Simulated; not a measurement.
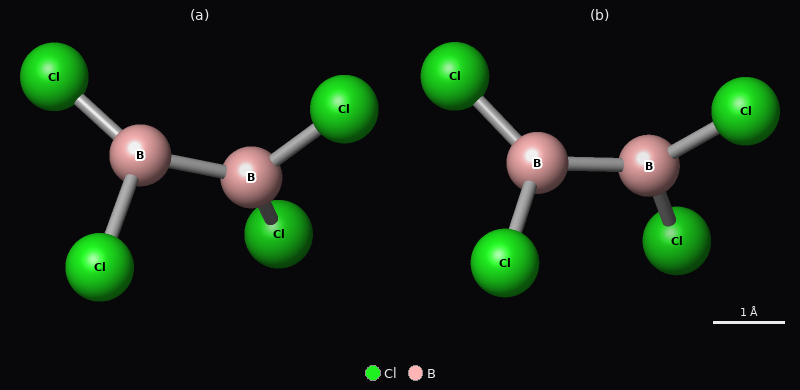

The structure of B2Cl4 before (left) and after (right) a relaxation, at one scale.

The picture is a ball-and-stick view, seen at a tilt.

Computed with RKS PBE0/aug-cc-pVDZ.

Input file:
```yaml
crystal:
  periodic: [false, false, false]
  atoms:
    - {symbol: Cl, position_ang: [-1.321441, -2.138663, -0.188780]}
    - {symbol: B, position_ang: [-0.445374, -0.810938, 0.317828]}
    - {symbol: Cl, position_ang: [0.334740, -0.996042, 2.199230]}
    - {symbol: B, position_ang: [0.211010, 0.597847, -0.434741]}
    - {symbol: Cl, position_ang: [1.669472, 0.703605, -1.405946]}
    - {symbol: Cl, position_ang: [-0.884899, 1.941333, -0.665519]}
basis:
  gaussian: {orbitals: aug-cc-pVDZ}
hamiltonian: {xc: {name: PBE0}, pseudopotentials: {relativity: scalar}}
relax: {f_tol: 0.0001, max_steps: 2}
output: {forces: true}
```

Command:
```bash
dft run in.yaml --threads 4 --pin off --events-out ev --progress --plain --max-ram 10444MiB
```

**Describe what moved and what it gained.**

The relaxation stopped without meeting its thresholds, so the last structure isn't shown to be converged. The input was poor on purpose: steps. Over 1 geometry step the energy falls by 52.0 kJ/mol. The largest force component goes from 3 to 2.1 eV/Å. The largest move after the best rigid fit is that of B4, 0.19 Å. By element the largest moves are B 0.19 Å, Cl 0.11 Å. Among the contacts that change: B2–Cl3 2.045 → 1.904 Å, Cl1–B2 1.669 → 1.697 Å, B4–Cl6 1.749 → 1.776 Å, B4–Cl5 1.755 → 1.776 Å. Bond angles that change, for instance: Cl1–B2–B4 135.7° → 127.5°, Cl3–B2–B4 109.3° → 116.9°, B2–B4–Cl5 127.3° → 121.7°.

The run behind this (6 atoms in its input) lasted 10 s of wall time on 4 threads of Arm Neoverse V1. The host was shared, and the program was a development build.
